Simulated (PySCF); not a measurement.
# PO (Phosphorus monoxide): USCS-MP2/cc-pVTZ

Aim: the vertical ionisation energy of PO (Phosphorus monoxide) at USCS-MP2/cc-pVTZ, from 2 runs. The job is set up through a Python script.

Program for the calculation: PySCF 2.14.0.

2 further runs of the same task are left out: 2 set aside as unsound or not needed. Runs told in other sessions of the task aren't counted.

## 1. The system as given

PO: 2 atoms, total charge 0, spin state doublet. As SMILES, `O=[P]`. Geometry: relaxed at GFN2-xTB.

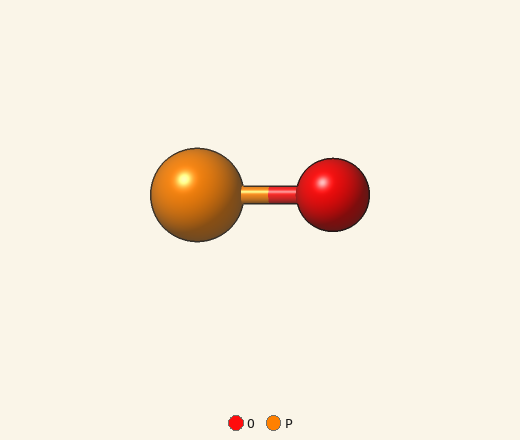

Viewed from a chosen angle; oxygen red, phosphorus orange.

## 2. A single-point energy at USCS-MP2/cc-pVTZ

run.py

```python
from pyscf import gto, scf, mp

mol = gto.Mole()
mol.atom = [
    ('O', (0.000000, 0.000000, 0.000000)),
    ('P', (0.000000, 0.000000, 1.455090)),
]
mol.spin = 1
mol.basis = 'cc-pvtz'
mol.max_memory = 1860
mol.charge = 0
mol.verbose = 3
mol.build()

hf = scf.UHF(mol)
hf.conv_tol = 1e-10
hf.kernel()
if not hf.converged:
    hf = hf.newton().run(hf.mo_coeff, hf.mo_occ)

pt = mp.MP2(hf, frozen=6).run()
e_final = hf.e_tot + 1.2 * pt.e_corr_os + pt.e_corr_ss / 3
print(f'total energy: {e_final:.8f} hartree')
```

On the command line:

```
$ OMP_NUM_THREADS=1 python run.py
```

Log:

```text
converged SCF energy = -415.620441085351  <S^2> = 0.77060521  2S+1 = 2.0205001
E(UMP2) = -415.973240039938  E_corr = -0.35279895458724
E(SCS-UMP2) = -415.965503820358  E_corr = -0.345062735006685
total energy: -415.96550382 hartree
```

Wall time 1.5 s (1 thread of Arm Neoverse V1, shared host); peak memory 0.14 GiB.

## 3. The singlet cation, same level

run.py

```python
from pyscf import gto, scf, mp

system = gto.M(
    atom='O 0.000000 0.000000 0.000000; P 0.000000 0.000000 1.455090',
    charge=1,
    basis='cc-pvtz',
    max_memory=1860,
    verbose=3,
    spin=0,
)

calc0 = scf.RHF(system)
calc0.conv_tol = 1e-10
calc0.kernel()
if not calc0.converged:
    calc0 = calc0.newton().run(calc0.mo_coeff, calc0.mo_occ)

pt = mp.MP2(calc0, frozen=6).run()
e_tot = calc0.e_tot + 1.2 * pt.e_corr_os + pt.e_corr_ss / 3
print('E(%s) = %.9f' % ('SCS-MP2', e_tot))
```

On the command line:

```
$ OMP_NUM_THREADS=1 python run.py
```

Log:

```text
converged SCF energy = -415.315801178567
E(RMP2) = -415.681024958575  E_corr = -0.365223780007301
E(SCS-RMP2) = -415.673499584821  E_corr = -0.357698406253143
E(SCS-MP2) = -415.673499585
```

Wall time 1.2 s (1 thread of Arm Neoverse V1, shared host); peak memory 0.14 GiB.

## 4. Results

Level: USCS-MP2/cc-pVTZ, 6 core orbitals frozen.

```
                                                              quantity          value
                                              doublet PO: total energy  -415.96550 Eh
                      doublet PO: dipole moment (Hartree–Fock density)         2.50 D
doublet PO: HOMO energy (Hartree–Fock orbitals) (highest over α and β)       -9.04 eV
 doublet PO: LUMO energy (Hartree–Fock orbitals) (lowest over α and β)        0.45 eV
               doublet PO: correlation energy (6 core orbitals frozen)     -345.1 mEh
                         doublet PO: ⟨S²⟩ of the reference determinant          0.771
                                          singlet cation: total energy  -415.67350 Eh
                   singlet cation: HOMO energy (Hartree–Fock orbitals)      -23.07 eV
                   singlet cation: LUMO energy (Hartree–Fock orbitals)       -7.58 eV
                 singlet cation: HOMO–LUMO gap (Hartree–Fock orbitals)       15.49 eV
           singlet cation: correlation energy (6 core orbitals frozen)     -357.7 mEh
                    vertical ionisation energy (to the singlet cation)       7.946 eV
```

**Reading.** Removing an electron at fixed nuclei costs 7.95 eV (767 kJ/mol).
